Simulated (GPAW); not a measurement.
# Collinear magnetic orders of Co4 Ru6 Co4 0001 with GPAW, part 2 of 2

Wanted: the moments of Co4 Ru6 Co4 0001 and the energy of each order that was tried.

GPAW 26.7.0; PBE; plane waves with GPAW's PAW setups, scalar-relativistic.

So far. Step 2 (Start 1: ferro ++++++++): After 85 cycles the largest moment stands at 1.83 μB.

## 3. Run 2 (antiferro ++++----)

Reversing part of the moments tests the sign of the couplings between them.

order2.py

```python
import json
import numpy as np
from ase import Atoms
from ase.parallel import paropen, parprint
from gpaw import GPAW

atoms = Atoms(['Co', 'Co', 'Co', 'Co', 'Ru', 'Ru', 'Ru', 'Ru', 'Ru', 'Ru', 'Co', 'Co', 'Co', 'Co'],
    cell=[[2.706, 0.0, 0.0],
         [-1.353, 2.343465, 0.0],
         [0.0, 0.0, 37.120574]],
    scaled_positions=[[0.0, 0.0, 0.161635],
         [0.333333, 0.666667, 0.20879],
         [0.0, 0.0, 0.255944],
         [0.333333, 0.666667, 0.303099],
         [0.0, 0.0, 0.355563],
         [0.333333, 0.666667, 0.413338],
         [0.0, 0.0, 0.471113],
         [0.333333, 0.666667, 0.528887],
         [0.0, 0.0, 0.586662],
         [0.333333, 0.666667, 0.644437],
         [0.0, 0.0, 0.696901],
         [0.333333, 0.666667, 0.744056],
         [0.0, 0.0, 0.79121],
         [0.333333, 0.666667, 0.838365]],
    pbc=True,
    magmoms=[1.8, 1.8, 1.8, 1.8, 0.0, 0.0, 0.0, 0.0, 0.0, 0.0, -1.8, -1.8, -1.8, -1.8])
atoms.calc = GPAW(mode={'name': 'pw', 'ecut': 450},
    xc='PBE',
    kpts={'size': (20, 20, 1), 'gamma': True},
    occupations={'name': 'fermi-dirac', 'width': 0.05},
    convergence={'density': 1e-05, 'energy': 1e-05},
    maxiter=200,
    mixer={'name': 'pulay', 'beta': 0.03, 'nmaxold': 8, 'weight': 100},
    symmetry={'tolerance': 1e-4},
    txt='order2.txt')
e = atoms.get_potential_energy(force_consistent=True)
res = {'free_energy': e, 'energy_sigma0': atoms.get_potential_energy(), 'fermi_energy': atoms.calc.get_fermi_level()}
res['moments'] = atoms.get_magnetic_moments().tolist()
res['total'] = atoms.get_magnetic_moment()
parprint('site moments (muB):', np.round(res['moments'], 3))
parprint(f"total moment: {res['total']:.3f} muB")
parprint(f'free energy: {e:.6f} eV')
atoms.calc.write('order2.gpw')
with paropen('results.json', 'w') as f:
    json.dump(res, f)
```

The run is started by

```
$ OMP_NUM_THREADS=1 mpirun -n 8 gpaw python order2.py > order2.log
```

Numbers of over 12 decimals in the logs are rounded to 6 here.

Output:

```text
site moments (muB): [ 1.829e+00  1.734e+00  1.635e+00  1.352e+00  1.000e-03 -4.000e-02
  1.200e-02 -1.200e-02  4.000e-02 -1.000e-03 -1.352e+00 -1.635e+00
 -1.734e+00 -1.829e+00]
total moment: 0.001 muB
free energy: -117.732673 eV

--- order2.txt ---
Input parameters:
  mode=PW(ecut=450),
  convergence={'density': 1e-05, 'energy': 1e-05},
  kpts=MonkhorstPack(size=(20, 20, 1), gamma=True),
  maxiter=200,
  mixer=Pulay(name='pulay', nmaxold=8, beta=0.03, weight=100, sigma=0.015, g_ss=None),
  occupations=Occupations(name='fermi-dirac', width=0.05),
  symmetry=Symmetry(tolerance=0.0001),
  xc=XC(name='PBE')

Diagonalizing LCAO Hamiltonian
Converting LCAO to pw mode

        Co

       Co
        Co

       Co
        Ru

       Ru

        Ru

       Ru

        Ru

       Ru
        Co

       Co
        Co

       Co

Atoms  # Å, Bohr magnetons
|    | symbol |         x |        y |         z |    initial magnetic moments |
|----|--------|-----------|----------|-----------|-----------------------------|
|  0 |     Co |  0.000000 | 0.000000 |  5.999984 | ( 0.0000,  0.0000,  1.8000) |
|  1 |     Co | -0.000001 | 1.562311 |  7.750405 | ( 0.0000,  0.0000,  1.8000) |
|  2 |     Co |  0.000000 | 0.000000 |  9.500788 | ( 0.0000,  0.0000,  1.8000) |
|  3 |     Co | -0.000001 | 1.562311 | 11.251209 | ( 0.0000,  0.0000,  1.8000) |
|  4 |     Ru |  0.000000 | 0.000000 | 13.198703 | ( 0.0000,  0.0000,  0.0000) |
|  5 |     Ru | -0.000001 | 1.562311 | 15.343344 | ( 0.0000,  0.0000,  0.0000) |
|  6 |     Ru |  0.000000 | 0.000000 | 17.487985 | ( 0.0000,  0.0000,  0.0000) |
|  7 |     Ru | -0.000001 | 1.562311 | 19.632589 | ( 0.0000,  0.0000,  0.0000) |
|  8 |     Ru |  0.000000 | 0.000000 | 21.777230 | ( 0.0000,  0.0000,  0.0000) |
|  9 |     Ru | -0.000001 | 1.562311 | 23.921871 | ( 0.0000,  0.0000,  0.0000) |
| 10 |     Co |  0.000000 | 0.000000 | 25.869365 | ( 0.0000,  0.0000, -1.8000) |
| 11 |     Co | -0.000001 | 1.562311 | 27.619786 | ( 0.0000,  0.0000, -1.8000) |
| 12 |     Co |  0.000000 | 0.000000 | 29.370169 | ( 0.0000,  0.0000, -1.8000) |
| 13 |     Co | -0.000001 | 1.562311 | 31.120590 | ( 0.0000,  0.0000, -1.8000) |

Unit cell  # Å
| periodic |         x |        y |         z |   lengths |     angles |
|----------|-----------|----------|-----------|-----------|------------|
|      yes |  2.706000 | 0.000000 |  0.000000 |  2.706000 |  90.000000 |
|      yes | -1.353000 | 2.343465 |  0.000000 |  2.706000 |  90.000000 |
|      yes |  0.000000 | 0.000000 | 37.120574 | 37.120574 | 119.999997 |

Number of symmetries: 6

BZ-sampling:
  Number of BZ points: 400
  Number of IBZ points: 44

  Monkhorst-Pack size: [20, 20, 1]
  Monkhorst-Pack shift: [0.025, 0.025, 0.0]

Plane wave coefficients: 5169
Cutoff: 450.000000 eV

Spin-components: 2 (collinear spins)
Bands:           105
Projectors:      84
Spin-degeneracy: 1
Datatype:        complex128

Parallelization:
  kpt:    8
  domain: 1
  band:   1

Density:
  Valence electrons: 168.0
  Components: 2
  Grid points: [ 14  14 189]
  Charge: 0.0  # |e|

Potential:
  Grid points: [ 14  14 189]

[... setups left out ...]
Reference energy: -1042692.429143  # eV

eigensolver:
  PPCG
  Converge bands: occupied
  niter=2

density mixing:
  Pulay-Mixer
  Linear mixing parameters: 0.03
  Old densities: 8
  Fourier metric: weight=100, sigma=0.015

occupation numbers:
  Fermi-Dirac:
    width: 0.0500  # eV

poisson solver:
  ecut: 3600.000000  # eV

xc functional:
  name: PBE with 2 nearest neighbor stencil

convergence criteria:
- Maximum integral of absolute [dens]ity change: 1e-05 electrons / valence electron
- Maximum [total energy] change in last 3 cyles: 1e-05 eV / valence electron
- Maximum integral of absolute [eigenst]ate change: 4e-08 eV^2 / valence electron
maximum number of iterations: 200

SCF iterations
|iter     |      energy | eigst |  dens |  magmom |
|---------|-------------|-------|-------|---------|
|iter:   1|       0s | -147.560360 | +0.34 |       |  -0.0000|
|iter:   2|      15s | -891.654678 | +1.90 | -0.59 |  -0.0001|
|iter:   3|      29s | -163.025802 | +0.91 | -0.31 |  +0.0003|
|iter:   4|      43s | -116.316520 | +0.63 | -0.60 |  +0.0007|
|iter:   5|      57s | -125.540065 | +0.14 | -0.95 |  -0.0012|
|iter:   6|      71s | -142.812171 | -0.78 | -0.93 |  -0.0029|
|iter:   7|      85s | -142.984972 | -1.84 | -0.74 |  -0.0029|
|iter:   8|      99s | -146.905628 | -2.63 | -0.74 |  +0.0116|
|iter:   9|     113s | -144.138319 | -3.17 | -0.73 |  +0.0306|
|iter:  10|     127s | -124.266351 | -0.97 | -0.74 |  +0.0999|
[... 60 iterations left out ...]
|iter:  71|     915s | -117.668057c| -7.89c| -4.42 |  +0.0019|
|iter:  72|     922s | -117.668059c| -8.07c| -4.49 |  +0.0017|
|iter:  73|     928s | -117.668059c| -8.07c| -4.61 |  +0.0015|
|iter:  74|     935s | -117.668058c| -8.31c| -4.73 |  +0.0014|
|iter:  75|     942s | -117.668059c| -8.56c| -4.75 |  +0.0014|
|iter:  76|     949s | -117.668059c| -8.71c| -4.79 |  +0.0013|
|iter:  77|     955s | -117.668059c| -8.97c| -4.81 |  +0.0013|
|iter:  78|     963s | -117.668059c| -9.03c| -4.82 |  +0.0012|
|iter:  79|     970s | -117.668060c| -8.58c| -4.87 |  +0.0010|
|iter:  80|     977s | -117.668061c| -8.44c| -5.02c|  +0.0007|

Converged in 80 steps
Energy contributions relative to reference atoms: (reference = -1042692.429143)

Energy contributions:
  Kinetic:          60.190165
  Coulomb:         -69.082804
  Zero:              0.898908
  External:          0.000000
  Xc:             -109.609718
  Entropy:          -0.129224
  Spinorbit:         0.000000
  ----------------------------
  Free energy:    -117.732673
  Extrapolated:   -117.668061

dipole moment: (-46.479707, -39.690129, -0.000162)  # |e|*Ang

Total magnetic moment: (0.000000, 0.000000, 0.000697)

Local magnetic moments
|        x |        y |         z |
|----------|----------|-----------|
| 0.000000 | 0.000000 |  1.829413 |  # Co   0
| 0.000000 | 0.000000 |  1.733879 |  # Co   1
| 0.000000 | 0.000000 |  1.635336 |  # Co   2
| 0.000000 | 0.000000 |  1.352275 |  # Co   3
| 0.000000 | 0.000000 |  0.000580 |  # Ru   4
| 0.000000 | 0.000000 | -0.040034 |  # Ru   5
| 0.000000 | 0.000000 |  0.011759 |  # Ru   6
| 0.000000 | 0.000000 | -0.011713 |  # Ru   7
| 0.000000 | 0.000000 |  0.039930 |  # Ru   8
| 0.000000 | 0.000000 | -0.000592 |  # Ru   9
| 0.000000 | 0.000000 | -1.351633 |  # Co  10
| 0.000000 | 0.000000 | -1.635148 |  # Co  11
| 0.000000 | 0.000000 | -1.733861 |  # Co  12
| 0.000000 | 0.000000 | -1.829440 |  # Co  13

Fermi level: 7.390
Eigenvalues  # (at kpt = [-0.000, -0.000, 0.000])
| band index |      eig [eV] | occ [0-1] |      eig [eV] | occ [0-1] |
|------------|---------------|-----------|---------------|-----------|
|          0 |       -65.739 |     1.000 |       -65.739 |     1.000 |
|        ... |               |           |               |           |
|         82 |         6.720 |     1.000 |         6.720 |     1.000 |
|         83 |         6.720 |     1.000 |         6.720 |     1.000 |
|         84 |         6.852 |     1.000 |         6.852 |     1.000 |
|         85 |         6.852 |     1.000 |         6.852 |     1.000 |
|         86 |         6.919 |     1.000 |         6.919 |     1.000 |
|         87 |         7.018 |     0.999 |         7.018 |     0.999 |
|         88 |         7.184 |     0.984 |         7.184 |     0.984 |
|         89 |         7.184 |     0.984 |         7.184 |     0.984 |
|         90 |         7.428 |     0.319 |         7.428 |     0.319 |
|         91 |         7.557 |     0.035 |         7.557 |     0.035 |
|         92 |         7.557 |     0.035 |         7.557 |     0.035 |
|         93 |         7.557 |     0.035 |         7.557 |     0.035 |
|         94 |         7.851 |     0.000 |         7.851 |     0.000 |
|         95 |         7.851 |     0.000 |         7.851 |     0.000 |
|         96 |         8.191 |     0.000 |         8.116 |     0.000 |
|         97 |         8.191 |     0.000 |         8.191 |     0.000 |
|        ... |               |           |               |           |
|        104 |         8.551 |     0.000 |         8.499 |     0.000 |

No gap
No difference between direct/indirect transitions
```

Run time: 17 min. Hardware: 8 MPI ranks of Arm Neoverse V1, shared host; peak memory 3 GiB; 2.2 h of CPU time.

Spin moment in the augmentation sphere by atom:

```
atom  spin moment in the augmentation sphere (μB)
 Co1                                         1.83
 Co2                                         1.73
 Co3                                         1.64
 Co4                                         1.35
 Ru5                                         0.00
 Ru6                                        -0.04
 Ru7                                         0.01
 Ru8                                        -0.01
 Ru9                                         0.04
Ru10                                         0.00
Co11                                        -1.35
Co12                                        -1.64
Co13                                        -1.73
Co14                                        -1.83
```

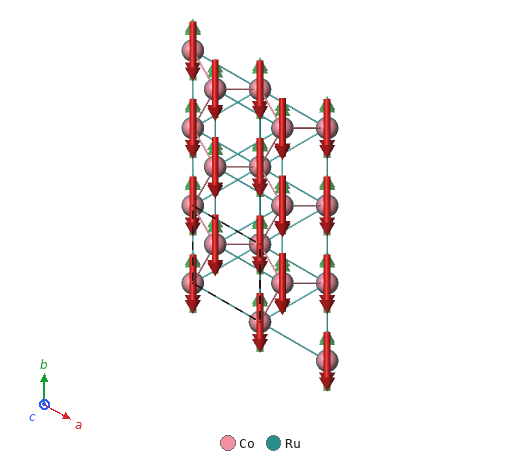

Spin moment in the augmentation sphere as arrows, the longest 1.83 μB. Up and down stand for the sign. Arrows give size and sign along the axis of quantisation, drawn up and down the page. The two directions have two colours. Bonds to atoms that aren't drawn are left out. 2×3×1 cells are drawn. Some periodic images of atoms are drawn too.

Numbers from this step:

```
magnetization : 0 μB
final state   : antiferromagnetic
```

It lies 1.05 meV a seeded atom over the first start, and its largest moment is 1.83 μB against 1.83 μB.

## 4. The states side by side

These are free energies at a smearing of 0.05 eV, so its entropy term is in the differences. They are divided by the number of seeded atoms, so that cells of unlike size compare.

Orders:

```
             start        final state  typed order kept  energy over the lowest (meV a seeded atom)  largest site moment (μB)  net moment (μB a primitive cell)  mesh matched  CPU time (s)
    ferro ++++++++      ferromagnetic               yes                                           0                     1.829                             12.69           yes          9127
antiferro ++++----  antiferromagnetic               yes                                       1.047                     1.829                           6.97e-4           yes          8032
```

## 5. Summary of results

| Quantity | Value |
| --- | --- |
| lowest state found | ferromagnetic (typed ferro ++++++++) |
| largest site moment | 1.83 μB |
| next state | antiferromagnetic, 1.05 meV a seeded atom higher |

What this shows: The lowest state found is ferromagnetic, reached from the start ferro ++++++++, with moments up to 1.83 μB. The two lowest states lie so close that the mesh, the functional or spin–orbit coupling could swap them. This is the lowest of 2 finished starts, no proof of the ground state.

[Logs and program files are shortened in this print: banners, set-up blocks, solver, clock and traceback lines can be left out without a mark of their own.]

[Logs are printed without paths, hosts, clocks, repeated set-up lines and the standing remarks that a program may print on its own settings, such as how far it seeks lower states.]

[Hosts, paths, dates, database ids (printed as entryN), source tags and the programs' standing remarks are cut or masked in the printed files.]

[Where a cell is said to come from a database of computed structures, the database is the Materials Project.]
